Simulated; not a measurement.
## AlN₂H₇F₂: molecular dynamics (part 2 of 2)

Continued. System: AlN₂H₇F₂. Method: UKS CAM-B3LYP-D4/6-31G. It belongs to a series of runs on one base structure; here: dynamics from the highest image of the converged band.

Geometry of the input (Å):
```
Al -0.4421  -0.1518  -0.5597
H  0.1595  0.2186  -2.3467
F  -0.6251  -1.8541  -0.7445
F  -1.7914  0.9200  -0.5679
H  0.0234  -0.1153  2.0454
N  -0.7577  -0.4053  1.4645
H  0.9612  0.5059  -1.7082
N  1.3507  0.5878  -0.4505
H  -0.9488  -1.3999  1.5728
H  -1.5898  0.1491  1.6594
H  2.1518  0.0016  -0.2276
H  1.5081  1.5430  -0.1370
```

**The program's output, continued**
```
md step   101: t =    50.50 fs  T =   279.2 K  F+E_penalty+E_count = -15123.92744280 eV  E_kin = 0.360873 eV  conserved = -15123.56656957 eV  (25 SCF iters, 3 dispersion substeps)
md step   102: t =    51.00 fs  T =   277.7 K  F+E_penalty+E_count = -15123.92568113 eV  E_kin = 0.358901 eV  conserved = -15123.56678046 eV  (25 SCF iters, 3 dispersion substeps)
md step   103: t =    51.50 fs  T =   273.5 K  F+E_penalty+E_count = -15123.92031103 eV  E_kin = 0.353557 eV  conserved = -15123.56675450 eV  (26 SCF iters, 3 dispersion substeps)
md step   104: t =    52.00 fs  T =   267.5 K  F+E_penalty+E_count = -15123.91222670 eV  E_kin = 0.345783 eV  conserved = -15123.56644417 eV  (26 SCF iters, 3 dispersion substeps)
md step   105: t =    52.50 fs  T =   263.4 K  F+E_penalty+E_count = -15123.90653432 eV  E_kin = 0.340518 eV  conserved = -15123.56601674 eV  (25 SCF iters, 3 dispersion substeps)
md step   106: t =    53.00 fs  T =   266.2 K  F+E_penalty+E_count = -15123.90987264 eV  E_kin = 0.344077 eV  conserved = -15123.56579582 eV  (25 SCF iters, 3 dispersion substeps)
md step   107: t =    53.50 fs  T =   278.2 K  F+E_penalty+E_count = -15123.92560252 eV  E_kin = 0.359605 eV  conserved = -15123.56599758 eV  (25 SCF iters, 3 dispersion substeps)
md step   108: t =    54.00 fs  T =   297.2 K  F+E_penalty+E_count = -15123.95067880 eV  E_kin = 0.384164 eV  conserved = -15123.56651500 eV  (25 SCF iters, 3 dispersion substeps)
md step   109: t =    54.50 fs  T =   317.3 K  F+E_penalty+E_count = -15123.97721596 eV  E_kin = 0.410203 eV  conserved = -15123.56701326 eV  (27 SCF iters, 3 dispersion substeps)
md step   110: t =    55.00 fs  T =   332.8 K  F+E_penalty+E_count = -15123.99739627 eV  E_kin = 0.430169 eV  conserved = -15123.56722684 eV  (25 SCF iters, 3 dispersion substeps)
md step   111: t =    55.50 fs  T =   340.7 K  F+E_penalty+E_count = -15124.00750676 eV  E_kin = 0.440373 eV  conserved = -15123.56713339 eV  (25 SCF iters, 3 dispersion substeps)
md step   112: t =    56.00 fs  T =   341.6 K  F+E_penalty+E_count = -15124.00848816 eV  E_kin = 0.441599 eV  conserved = -15123.56688932 eV  (25 SCF iters, 3 dispersion substeps)
md step   113: t =    56.50 fs  T =   338.2 K  F+E_penalty+E_count = -15124.00377301 eV  E_kin = 0.437115 eV  conserved = -15123.56665773 eV  (25 SCF iters, 3 dispersion substeps)
md step   114: t =    57.00 fs  T =   332.9 K  F+E_penalty+E_count = -15123.99685959 eV  E_kin = 0.430360 eV  conserved = -15123.56649948 eV  (25 SCF iters, 3 dispersion substeps)
md step   115: t =    57.50 fs  T =   327.9 K  F+E_penalty+E_count = -15123.99027726 eV  E_kin = 0.423889 eV  conserved = -15123.56638824 eV  (25 SCF iters, 3 dispersion substeps)
md step   116: t =    58.00 fs  T =   324.6 K  F+E_penalty+E_count = -15123.98583231 eV  E_kin = 0.419542 eV  conserved = -15123.56629067 eV  (25 SCF iters, 3 dispersion substeps)
md step   117: t =    58.50 fs  T =   324.0 K  F+E_penalty+E_count = -15123.98503161 eV  E_kin = 0.418812 eV  conserved = -15123.56621933 eV  (25 SCF iters, 3 dispersion substeps)
md step   118: t =    59.00 fs  T =   327.0 K  F+E_penalty+E_count = -15123.98891373 eV  E_kin = 0.422694 eV  conserved = -15123.56621978 eV  (25 SCF iters, 3 dispersion substeps)
md step   119: t =    59.50 fs  T =   333.5 K  F+E_penalty+E_count = -15123.99743839 eV  E_kin = 0.431119 eV  conserved = -15123.56631913 eV  (25 SCF iters, 3 dispersion substeps)
md step   120: t =    60.00 fs  T =   342.5 K  F+E_penalty+E_count = -15124.00916782 eV  E_kin = 0.442688 eV  conserved = -15123.56648020 eV  (25 SCF iters, 3 dispersion substeps)
md step   121: t =    60.50 fs  T =   352.2 K  F+E_penalty+E_count = -15124.02188437 eV  E_kin = 0.455283 eV  conserved = -15123.56660090 eV  (24 SCF iters, 3 dispersion substeps)
md step   122: t =    61.00 fs  T =   361.7 K  F+E_penalty+E_count = -15124.03410261 eV  E_kin = 0.467523 eV  conserved = -15123.56657988 eV  (25 SCF iters, 3 dispersion substeps)
md step   123: t =    61.50 fs  T =   371.4 K  F+E_penalty+E_count = -15124.04646026 eV  E_kin = 0.480036 eV  conserved = -15123.56642441 eV  (25 SCF iters, 3 dispersion substeps)
md step   124: t =    62.00 fs  T =   383.1 K  F+E_penalty+E_count = -15124.06145578 eV  E_kin = 0.495159 eV  conserved = -15123.56629634 eV  (25 SCF iters, 3 dispersion substeps)
md step   125: t =    62.50 fs  T =   398.1 K  F+E_penalty+E_count = -15124.08100707 eV  E_kin = 0.514617 eV  conserved = -15123.56639008 eV  (25 SCF iters, 3 dispersion substeps)
md step   126: t =    63.00 fs  T =   415.4 K  F+E_penalty+E_count = -15124.10367834 eV  E_kin = 0.536960 eV  conserved = -15123.56671814 eV  (25 SCF iters, 3 dispersion substeps)
md step   127: t =    63.50 fs  T =   431.3 K  F+E_penalty+E_count = -15124.12458681 eV  E_kin = 0.557531 eV  conserved = -15123.56705564 eV  (25 SCF iters, 3 dispersion substeps)
md step   128: t =    64.00 fs  T =   442.2 K  F+E_penalty+E_count = -15124.13867900 eV  E_kin = 0.571530 eV  conserved = -15123.56714928 eV  (25 SCF iters, 3 dispersion substeps)
md step   129: t =    64.50 fs  T =   446.7 K  F+E_penalty+E_count = -15124.14441242 eV  E_kin = 0.577453 eV  conserved = -15123.56695971 eV  (25 SCF iters, 3 dispersion substeps)
these checks for a lower state are left out or cut short: starts, cluster_reference, orbital_swaps, neighbouring_geometries, increment
864 factors; integrals over basis functions are off by at most 1.8e-4 eV
354 factors; integrals over basis functions are off by at most 4.1e-7 eV
mean field -15123.97212709 eV, -555.7957242741 hartree, gradient 2.2e-5 eV, S^2 0.000000; 0 other end points of the search recorded, 0 dependent functions left out
the calculation of the forces begins
reference -15123.97225574 eV, -555.7957290017 hartree; 26, 26 occupied and 37, 37 virtual orbitals, 864 factors
864 factors; integrals over basis functions are off by at most 1.8e-4 eV
354 factors; integrals over basis functions are off by at most 4.1e-7 eV
mean field evaluation 768: about -15123.9697 eV, gradient 1.8e0 eV
mean field -15123.97212709 eV, -555.7957242741 hartree, gradient 2.2e-5 eV, S^2 0.000000; 1 other end points of the search recorded, 0 dependent functions left out
the calculation of the forces begins
reference -15123.97225574 eV, -555.7957290017 hartree; 26, 26 occupied and 37, 37 virtual orbitals, 864 factors
md step   130: t =    65.00 fs  T =   446.9 K  F+E_penalty+E_count = -15124.14439140 eV  E_kin = 0.577717 eV  conserved = -15123.56667398 eV  (27 SCF iters, 3 dispersion substeps)
```

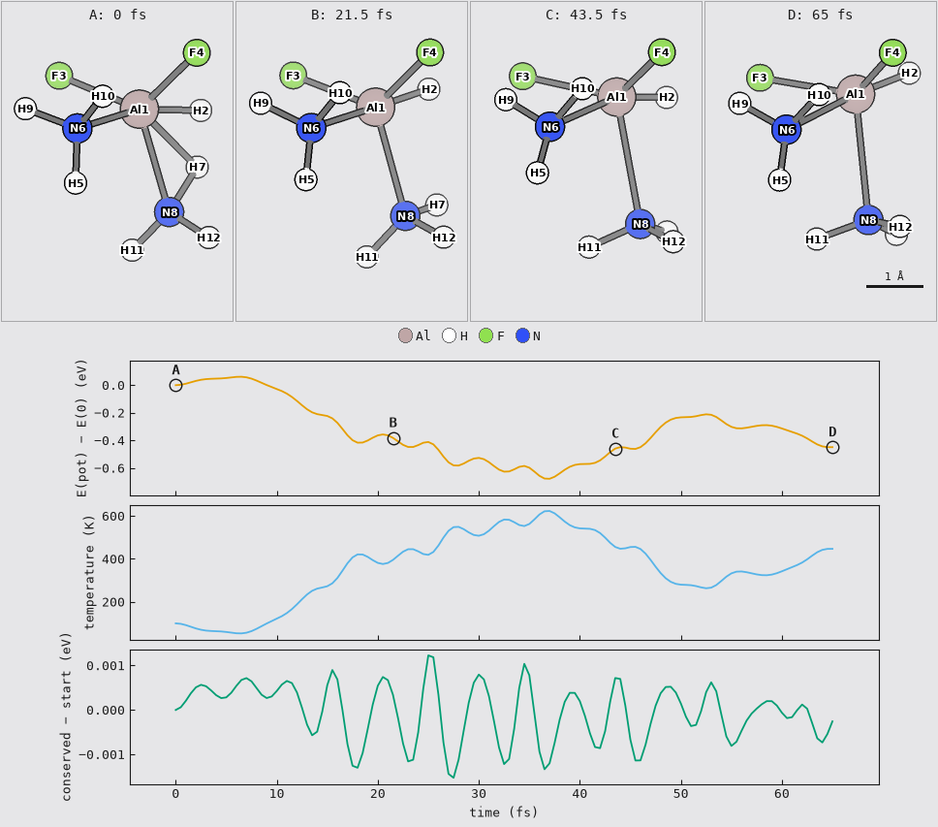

*Frames of the molecular dynamics (ball-and-stick, seen at a tilt) above the curves, on which the letters mark them.*

The trajectory kept here has 131 frames over 65 fs. The temperature starts at 100 K, ranges from 53 to 623 K and averages 424 K over the second half. The potential energy ends 0.449 eV below its first value. The conserved quantity stays within 0.0028 eV. After an unweighted best fit of the last frame on the first, the root-mean-square displacement is 0.49 Å, and H7 has moved furthest (1.05 Å).

```
Total energy: -15124.14452004 eV, -555.8020595982 hartree
Atom 0 at    -0.545018    -0.143491    -0.959005 Å, force     0.520036    -0.332958     1.202606 eV/Å
Atom 1 at    -0.429498     0.119264    -2.561873 Å, force     0.234006    -0.033627     0.452039 eV/Å
Atom 2 at    -0.616074    -1.846593    -0.526195 Å, force    -0.013266    -0.126151    -1.077192 eV/Å
Atom 3 at    -1.827383     0.865763    -0.321936 Å, force    -0.327096     0.465004    -0.930790 eV/Å
Atom 4 at     0.004645    -0.091653     2.071633 Å, force     0.267548    -0.128732     0.680900 eV/Å
Atom 5 at    -0.658236    -0.346879     1.369330 Å, force    -0.163439     0.108343     0.118978 eV/Å
Atom 6 at     2.039528     0.728000    -1.116846 Å, force     0.147676    -0.403821     0.607306 eV/Å
Atom 7 at     1.487081     0.571209    -0.269601 Å, force    -1.197148    -0.692615    -2.339141 eV/Å
Atom 8 at    -0.918285    -1.326497     1.316927 Å, force     0.380812     0.019305     0.158834 eV/Å
Atom 9 at    -1.473785     0.251564     1.336706 Å, force    -0.052563     0.166336     0.157711 eV/Å
Atom 10 at     1.778333    -0.115321     0.392340 Å, force     0.528196    -0.610135     0.104422 eV/Å
Atom 11 at     1.249479     1.416957     0.164858 Å, force    -0.324763     1.569050     0.864327 eV/Å
Dipole moment:     1.181849     0.475047     0.730745 e Å
```

**Trajectory as extended XYZ (Å, eV, eV/Å), 8 of the 131 frames kept, from step=0 to step=130**
```
12
Properties=species:S:1:pos:R:3:forces:R:3 step=0 time_fs=0.0 energy=-15123.69568 temperature=100.0
Al   -0.4421   -0.1518   -0.5597   -0.0140   0.0039  -0.0040
H     0.1595    0.2186   -2.3467   -0.0116  -0.0081  -0.0018
F    -0.6251   -1.8541   -0.7445    0.0016  -0.0082   0.0007
F    -1.7914    0.9200   -0.5679    0.0085   0.0019  -0.0013
H     0.0234   -0.1153    2.0454    0.0066   0.0038   0.0058
N    -0.7577   -0.4053    1.4645   -0.0067  -0.0040  -0.0050
H     0.9612    0.5059   -1.7082    0.0145   0.0052   0.0184
N     1.3507    0.5878   -0.4505    0.0023   0.0120  -0.0089
H    -0.9488   -1.3999    1.5728    0.0007  -0.0018  -0.0035
H    -1.5898    0.1491    1.6594    0.0002   0.0009   0.0016
H     2.1518    0.0016   -0.2276   -0.0015  -0.0032  -0.0028
H     1.5081    1.5430   -0.1370   -0.0006  -0.0022   0.0007
12
Properties=species:S:1:pos:R:3:forces:R:3 step=19 time_fs=9.5 energy=-15123.70922 temperature=110.7
Al   -0.4341   -0.1661   -0.5660   -0.7422   0.8938  -0.6338
H     0.1023    0.3178   -2.3226   -0.2963  -0.2379   0.0580
F    -0.6263   -1.8481   -0.7503    0.0122  -0.5251   0.1081
F    -1.8035    0.9207   -0.5653    0.3372  -0.3159   0.3187
H    -0.0118   -0.1169    2.0939    0.0716  -0.0041   0.1543
N    -0.7794   -0.4034    1.4996    0.0441  -0.0242  -0.4587
H     1.0403    0.5791   -1.6421    0.5971  -0.0485   0.5825
N     1.3813    0.5893   -0.4853   -0.0707  -0.0214   0.2255
H    -0.9868   -1.3974    1.5970    0.0272   0.0966   0.0209
H    -1.6097    0.1663    1.6538    0.0093  -0.0097  -0.0394
H     2.1766    0.0289   -0.1742   -0.0533   0.0310  -0.3146
H     1.4640    1.5361   -0.1240    0.0638   0.1654  -0.0215
12
Properties=species:S:1:pos:R:3:forces:R:3 step=37 time_fs=18.5 energy=-15124.11102 temperature=420.6
Al   -0.4479   -0.1578   -0.5949   -0.6766   0.0578  -1.8746
H    -0.1851    0.2253   -2.2346    0.1064  -0.2025   0.0174
F    -0.6265   -1.8624   -0.7492    0.0949  -0.4601   0.6518
F    -1.8049    0.9116   -0.5475   -0.3637   0.2481   0.9978
H    -0.0744   -0.1413    2.1843    0.0985   0.1300   0.0385
N    -0.7907   -0.3974    1.5142    0.2843   0.0161  -0.2862
H     1.4689    0.6503   -1.5409   -0.5435   0.0985   1.0848
N     1.4144    0.5988   -0.4835    1.0546  -0.0850  -1.4684
H    -1.0127   -1.3870    1.6182   -0.0969   0.0485  -0.2111
H    -1.6192    0.1872    1.6155   -0.0387  -0.0334  -0.1077
H     2.2279    0.0349   -0.2356   -0.0843   0.0354   0.7763
H     1.4670    1.5510   -0.1359    0.1648   0.1467   0.3813
12
Properties=species:S:1:pos:R:3:forces:R:3 step=56 time_fs=28.0 energy=-15124.27752 temperature=549.3
Al   -0.4836   -0.1502   -0.6728    0.3023  -0.8742  -1.3806
H    -0.3888    0.0181   -2.2936    0.5459   0.3103  -0.0451
F    -0.6229   -1.8964   -0.7193    0.0787   0.1294   0.8510
F    -1.8211    0.9127   -0.4865   -0.4925   0.5095   0.8663
H    -0.1528   -0.1326    2.2541    0.1820  -0.0579   0.1721
N    -0.7869   -0.3846    1.5118   -0.2388   0.0537  -0.7990
H     1.7381    0.7814   -1.4775   -0.1088  -0.5224   0.9593
N     1.5023    0.6209   -0.4756   -0.3209   0.2361   0.0052
H    -1.0532   -1.3696    1.5211    0.2417   0.0529   0.0055
H    -1.6200    0.2041    1.5008    0.0331   0.0713   0.0004
H     2.1586    0.0425    0.0464    0.0866  -0.4804  -0.5898
H     1.5108    1.5064    0.0155   -0.3093   0.5718  -0.0453
12
Properties=species:S:1:pos:R:3:forces:R:3 step=74 time_fs=37.0 energy=-15124.37327 temperature=623.3
Al   -0.5117   -0.1647   -0.7850    0.3919   0.0411  -0.5398
H    -0.2083    0.0321   -2.4023   -0.0680   0.1276   0.5158
F    -0.6165   -1.9242   -0.6577   -0.0331   0.5999   0.3288
F    -1.8541    0.9314   -0.3946    0.3943  -0.3250  -0.1660
H    -0.2181   -0.1754    2.2923    0.2425   0.2218   0.1329
N    -0.7815   -0.3638    1.4794    0.3768  -0.2171  -0.5652
H     1.9521    0.7231   -1.3736   -0.4088   0.3357   0.4253
N     1.5698    0.6522   -0.4245   -1.1811  -1.3710  -1.4601
H    -0.9783   -1.3588    1.3998   -0.2495   0.0540  -0.0414
H    -1.5922    0.2440    1.3895   -0.1419  -0.1218   0.0985
H     2.0333   -0.0956    0.0568    0.3563  -0.0369   0.7556
H     1.4436    1.5150    0.0547    0.3206   0.6918   0.5157
12
Properties=species:S:1:pos:R:3:forces:R:3 step=93 time_fs=46.5 energy=-15124.11622 temperature=424.7
Al   -0.5314   -0.1798   -0.9077    0.2810   0.9362   1.8591
H    -0.0027    0.1828   -2.3728   -0.4602  -0.1564  -0.1653
F    -0.6116   -1.9274   -0.5799   -0.1488   0.7670  -0.5673
F    -1.8731    0.9374   -0.3068    0.7813  -0.8432  -1.3776
H    -0.2298   -0.1539    2.2545    0.3955  -0.0220   0.2959
N    -0.7562   -0.3475    1.4225   -0.2303  -0.3878  -0.2757
H     2.0735    0.7962   -1.2638   -0.3927  -0.5734   0.6249
N     1.5726    0.6400   -0.3721   -0.3259  -0.3834  -0.8719
H    -0.9878   -1.3320    1.3004    0.2322  -0.0136   0.2209
H    -1.5930    0.2247    1.3530    0.0529   0.1977  -0.0419
H     2.0013   -0.0380    0.2397    0.3192  -0.6030  -0.1805
H     1.5770    1.4989    0.1318   -0.5041   1.0818   0.4795
12
Properties=species:S:1:pos:R:3:forces:R:3 step=111 time_fs=55.5 energy=-15124.00751 temperature=340.7
Al   -0.5422   -0.1698   -0.9705    0.2434   0.5821   2.4589
H    -0.1126    0.2247   -2.4782   -0.2828  -0.2352   0.2142
F    -0.6124   -1.8996   -0.5288   -0.0569   0.5797  -1.2153
F    -1.8606    0.9111   -0.2783    0.5053  -0.4410  -1.7582
H    -0.1325   -0.1570    2.1651    0.3126   0.2801   0.2813
N    -0.7255   -0.3439    1.3746    0.6394  -0.3232   0.6194
H     2.1027    0.6880   -1.1626   -0.4051   0.3694   0.0325
N     1.5440    0.6205   -0.3072   -0.2535  -1.2769  -1.9022
H    -0.9185   -1.3378    1.3244   -0.2667   0.0513  -0.1546
H    -1.5312    0.2673    1.3190   -0.1528  -0.1003   0.0393
H     1.9974   -0.0701    0.2565   -0.0547  -0.5755   0.8186
H     1.4707    1.4884    0.1629   -0.2282   1.0895   0.5660
12
Properties=species:S:1:pos:R:3:forces:R:3 step=130 time_fs=65.0 energy=-15124.14439 temperature=446.9
Al   -0.5450   -0.1435   -0.9590    0.5200  -0.3330   1.2026
H    -0.4295    0.1193   -2.5619    0.2340  -0.0336   0.4520
F    -0.6161   -1.8466   -0.5262   -0.0133  -0.1262  -1.0772
F    -1.8274    0.8658   -0.3219   -0.3271   0.4650  -0.9308
H     0.0046   -0.0917    2.0716    0.2675  -0.1287   0.6809
N    -0.6582   -0.3469    1.3693   -0.1634   0.1083   0.1190
H     2.0395    0.7280   -1.1168    0.1477  -0.4038   0.6073
N     1.4871    0.5712   -0.2696   -1.1971  -0.6926  -2.3391
H    -0.9183   -1.3265    1.3169    0.3808   0.0193   0.1588
H    -1.4738    0.2516    1.3367   -0.0526   0.1663   0.1577
H     1.7783   -0.1153    0.3923    0.5282  -0.6101   0.1044
H     1.2495    1.4170    0.1649   -0.3248   1.5690   0.8643
```

**Results in brief**

| quantity | value |
| --- | --- |
| outcome | finished |
| mean temperature over the second half | 424 K |
| trajectory | 130 steps, 65 fs |
| ensemble | nve |
| temperature in the input | 100.0 K |
| time step | 0.5 fs |
| potential energy (last step) | −15124.1445 eV |
| mean-field energy (last step) | −15123.9723 eV |
| largest force (length of the vector) (last step) | 2.717 eV/Å |
| wall time | 11 min (CPU time 21 min) |
| peak memory | 0.24 GiB |

So short a trajectory is not equilibrated.

Hardware used: 2 threads of Arm Neoverse N1. The host was shared, and the program was a development build.
